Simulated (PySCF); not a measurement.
# 2,2,2-trifluoroethyl acetate (C4H5F3O2): runs on many settings, part 2 of 2

PySCF 2.14.0. Atoms count from 0. The steps go on from the part before.

### 6 Spin-spin couplings: B3LYP/IGLO-II

The job: settings as JSON, then the geometry in Å.

```
{"job": {"kind": "j", "xc": "B3LYP", "basis": "IGLO-II", "scf": {"aux": "cc-pvdz-ri", "max_cycle": 83}}, "charge": 0, "multiplicity": 1}
C      2.421786     0.188620    -0.007490
C      1.108601    -0.453224    -0.328276
O      0.865736    -1.160428    -1.262516
O      0.181251    -0.126933     0.611366
C     -1.134215    -0.587591     0.403718
C     -2.025599     0.575213    -0.033428
F     -2.178589     1.487177     0.932846
F     -3.252428     0.143048    -0.355451
F     -1.537433     1.214850    -1.098770
H      2.443689     0.506270     1.029717
H      2.542988     1.058106    -0.651530
H      3.229126    -0.506389    -0.220572
H     -1.145342    -1.350474    -0.386078
H     -1.520251    -0.988717     1.344299
```

Level: B3LYP/IGLO-II indirect spin-spin coupling, non-relativistic, gas phase.

The log of the run:

```text
final grid: 128920 points
cycle   1  E = -605.3389505208  dE =  1.588e+00  |g| = 1.341e+00  |ddm| = 2.953e+00
cycle   2  E = -604.6642195667  dE =  6.747e-01  |g| = 2.412e+00  |ddm| = 1.973e+00
cycle   3  E = -605.6076320382  dE = -9.434e-01  |g| = 3.965e-01  |ddm| = 1.479e+00
cycle   4  E = -605.6340332261  dE = -2.640e-02  |g| = 1.348e-01  |ddm| = 2.839e-01
cycle   5  E = -605.6367415340  dE = -2.708e-03  |g| = 3.315e-02  |ddm| = 6.988e-02
cycle   6  E = -605.6369596424  dE = -2.181e-04  |g| = 8.267e-03  |ddm| = 2.022e-02
cycle   7  E = -605.6369702601  dE = -1.062e-05  |g| = 2.982e-03  |ddm| = 5.168e-03
cycle   8  E = -605.6369716516  dE = -1.392e-06  |g| = 5.409e-04  |ddm| = 1.688e-03
cycle   9  E = -605.6369717034  dE = -5.178e-08  |g| = 1.394e-04  |ddm| = 4.060e-04
cycle  10  E = -605.6369717071  dE = -3.680e-09  |g| = 3.723e-05  |ddm| = 1.178e-04
cycle  11  E = -605.6369717073  dE = -2.665e-10  |g| = 1.107e-05  |ddm| = 3.205e-05
converged SCF energy = -605.6369717073

Indirect spin-spin couplings (Hz)
  i      j    bonds     total        FC       PSO       DSO        SD
  0 C    7 F    5      0.600     0.586     0.268    -0.242    -0.012
  0 C    9 H    1    128.966   127.431     0.779     0.756         -
  0 C   10 H    1    123.566   121.854     0.969     0.743         -
  0 C   11 H    1    128.700   127.124     0.853     0.723         -
  0 C   12 H    4     -0.592    -0.531     0.249    -0.309         -
  0 C   13 H    4     -0.245    -0.232     0.289    -0.302         -
  1 C    7 F    4     -0.528    -0.560     0.346    -0.233    -0.081
  1 C    9 H    2     -7.280    -7.078    -0.313     0.110         -
  1 C   10 H    2     -7.681    -7.721    -0.139     0.179         -
  1 C   11 H    2     -5.518    -5.325    -0.311     0.118         -
  1 C   12 H    3      5.535     6.015    -0.729     0.249         -
  1 C   13 H    3      4.729     4.823     0.277    -0.371         -
  2 O    6 F    5     -0.890    -0.733    -0.327     0.143     0.027
  2 O    8 F    5     -0.891    -0.531    -0.102    -0.065    -0.192
  2 O    9 H    3     -2.558    -2.986     0.100     0.327         -
  2 O   10 H    3     -0.733    -0.853    -0.020     0.140         -
  2 O   11 H    3     -0.486    -0.824     0.279     0.058         -
  2 O   12 H    4      0.844     0.581     0.590    -0.328         -
  3 O    6 F    3      2.652     1.788     0.824    -0.087     0.126
  3 O    7 F    3      3.557     3.576     0.933     0.160    -1.112
  3 O    8 F    3      2.872     1.647     1.334    -0.098    -0.012
  3 O    9 H    3     -2.503    -2.579     0.277    -0.200         -
  3 O   10 H    3     -0.164    -0.238     0.003     0.071         -
  3 O   11 H    3     -5.815    -5.897    -0.109     0.191         -
  3 O   12 H    2     -2.532    -1.853    -0.684     0.005         -
  3 O   13 H    2    -10.684   -10.237    -0.417    -0.030         -
  4 C    6 F    2     31.210    31.700    -2.183     0.122     1.571
  4 C    7 F    2     46.703    50.062    -3.451     0.156    -0.064
  4 C    8 F    2     29.419    30.413    -2.424     0.137     1.293
  4 C    9 H    4      1.029     1.066     0.213    -0.250         -
  4 C   11 H    4      1.091     1.130     0.285    -0.324         -
  4 C   12 H    1    143.469   142.673    -0.568     1.363         -
  4 C   13 H    1    149.881   149.051    -0.444     1.274         -
  5 C    6 F    1   -377.353  -351.029   -35.590     1.487     7.779
  5 C    7 F    1   -371.414  -347.204   -33.962     1.463     8.289
  5 C    8 F    1   -379.218  -351.830   -36.448     1.516     7.544
  5 C   10 H    5      0.718     0.731     0.019    -0.031         -
  5 C   12 H    2     -4.497    -4.585    -0.388     0.476         -
  5 C   13 H    2     -3.461    -3.528    -0.351     0.418         -
  6 F    7 F    2     53.291    36.389   -28.320    -0.271    45.492
  6 F    8 F    2     33.834    33.506   -42.499    -0.161    42.988
  6 F   12 H    3     23.285    23.801     1.432    -1.885    -0.064
  6 F   13 H    3      2.179     1.832     0.424     0.384    -0.461
  7 F    8 F    2     57.230    33.573   -21.115    -0.225    44.997
  7 F   12 H    3      0.191     0.307    -0.002     0.554    -0.667
  7 F   13 H    3     -2.747    -2.778     0.427     0.074    -0.470
  8 F   11 H    6     -0.181    -0.053     0.564    -0.693     0.001
  8 F   12 H    3     -0.500    -0.932     0.465     0.261    -0.295
  8 F   13 H    3     19.132    19.573     1.483    -1.990     0.066
  9 H   10 H    2    -15.068   -15.054     2.435    -2.448         -
  9 H   11 H    2    -10.622   -10.574     2.623    -2.672         -
  9 H   12 H    5     -0.188    -0.058     1.150    -1.280         -
 10 H   11 H    2    -17.533   -17.522     2.432    -2.443         -
 11 H   12 H    5     -0.179    -0.061     0.897    -1.016         -
 11 H   13 H    5      0.481     0.584     0.994    -1.097         -
 12 H   13 H    2    -12.113   -12.169     1.490    -1.433         -
```

Run time: 99 s. Hardware: 1 thread of Intel Xeon at 2.50GHz, shared host; peak memory 0.92 GiB.

The run ended normally, but its values are not to be used for the molecule: the fitting basis cc-pvdz-ri is not made for Coulomb and exchange fitting here. Its HOMO lies at -8.29 eV, against -10.51 eV in step 5 (wB97X-D/aug-cc-pVDZ), a different level, so the two don't compare directly.

### 7 Comparing the runs: NMR shifts

Shifts (ppm) of some atoms, chosen among heavy atoms and hydrogens apart, means over like atoms, with basis size and wall time:

| run | C1 | C5 | H12 | H9 | O2 | O3 | F6 | functions | time |
| --- | --- | --- | --- | --- | --- | --- | --- | --- | --- |
| PBE/pcSseg-1 | 171.7 | 137.4 | 4.85 | 2.22 | 426.7 | 214.9 | -106.2 | 178 | 97 s |
| wB97X-D/pcSseg-1 | 176.7 | 132.0 | 4.86 | 2.28 | 430.0 | 190.5 | -83.1 | 178 | 90 s |
| wB97X-D/3-21G | 153.8 | 124.8 | 4.85 | 2.49 | 382.8 | 139.2 | -100.1 | 91 | 31 s |

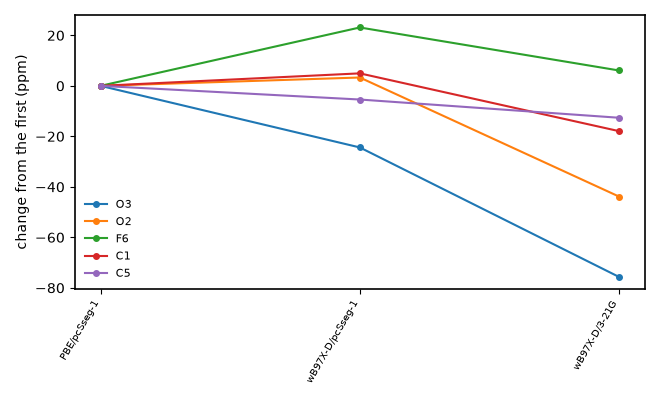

How five of the tabulated atoms move from run to run.

### 8 What came out

What follows sums up all 2 parts.

| quantity | value |
| --- | --- |
| ¹³C shifts against TMS (PBE/pcSseg-1) | 171.7, 137.4, 64.0, 21.5 ppm |
| ¹H shifts against TMS (PBE/pcSseg-1, means over atoms taken as alike) | 4.85, 2.22 ppm |
| ¹⁷O shifts against H2O (PBE/pcSseg-1) | 426.7, 214.9 ppm |
| ¹⁹F shifts against CFCl3 (PBE/pcSseg-1, means over atoms taken as alike) | -106.2 ppm |
| largest coupling of the table (wB97X-D/aug-cc-pVDZ) | ¹J(C,F) C5–F6, -222.5 Hz |
| range of the shift of O3 | 139.2 to 214.9 ppm |
| property runs in this session | 5, of which 0 failed and 1 gave unsound results |

Single values in the summary come from the first run of each kind that ended normally (PBE/pcSseg-1; wB97X-D/aug-cc-pVDZ), which need not be the best level. H12, H13 (mean) (hydrogen on an sp3 CH2 bonded to O) lies farthest downfield among hydrogen, at 4.85 ppm; its carbon carries O, hence the downfield position. At PBE/pcSseg-1: The widest tensor belongs to O2: span 669 ppm, with a paramagnetic part of -494 ppm. Of the pairs tabulated at wB97X-D/aug-cc-pVDZ, C5–F6 (mean over like pairs) couples most strongly (-222.5 Hz; Fermi contact -201.9 Hz). Couplings across rotatable bonds belong to this one conformer; where others are populated, the observed values are averages. Density functionals describe couplings to fluorine poorly, F–F couplings above all, so those rows are rough. Across the 3 runs the shift of O3 moves most, between 139.2 (wB97X-D/3-21G) and 214.9 ppm (PBE/pcSseg-1). Couplings from bases without tight functions are rough.
